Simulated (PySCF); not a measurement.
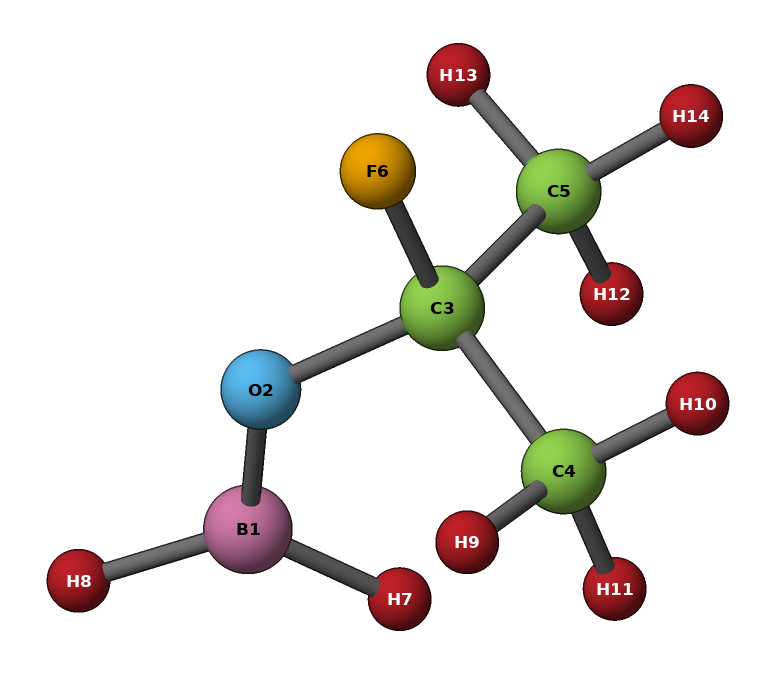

The questions are on isotropic NMR shieldings of the H atoms. Computed geometry: PBE0-D3(BJ)/def2-SVP optimisation. No frequency run is at hand to confirm it as a minimum. Method: GIAO PBE0/pcSseg-1 NMR shielding, non-relativistic, IEF-PCM chloroform (PySCF 2.14.0).

Give the isotropic NMR shieldings of the H atoms atom by atom.

```
atom  σ (ppm)
  H7    26.10
  H8    26.15
  H9    29.54
 H10    29.64
 H11    29.74
 H12    29.69
 H13    29.57
 H14    29.64
```

The PBE0/pcSseg-1 NMR shielding run behind this (14 atoms in its input) took 34 s on one thread (processor not recorded).
